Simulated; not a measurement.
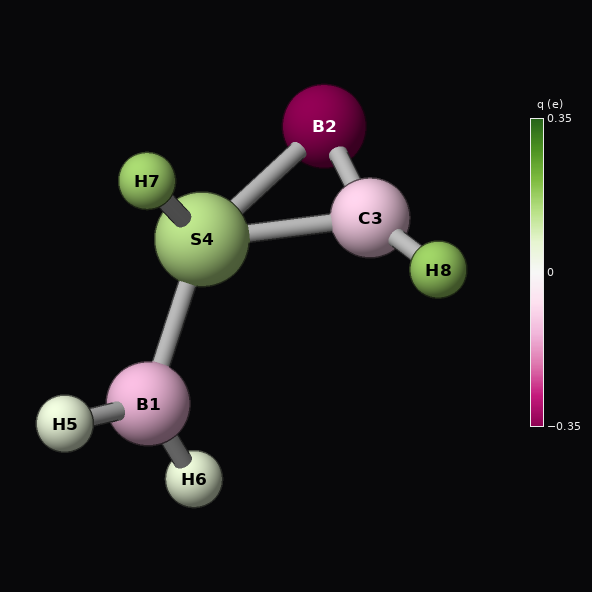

Atoms are coloured by their Mulliken charges. Computed geometry: PBE0-D4/def2-TZVP optimisation. No frequency run is at hand to confirm it as a minimum. Method: RKS PBE0-D4/def2-TZVP.

Question: Which atom carries the highest charge (most positive or least negative)?

Answer: H8 (0.17 e).

Question: And the lowest?

Answer: B2 (−0.35 e).

List the Mulliken charges.

```
atom  value (e)
  B1      −0.13
  B2      −0.35
  C3      −0.10
  S4       0.14
  H5       0.05
  H6       0.06
  H7       0.16
  H8       0.17
```

Mulliken values depend strongly on the basis set and can even reverse the polarity of a bond.

The PBE0-D4/def2-TZVP run behind this (8 atoms in its input) took 31 s on 2 threads of Arm Neoverse V1. The host was shared, and the program was a development build.
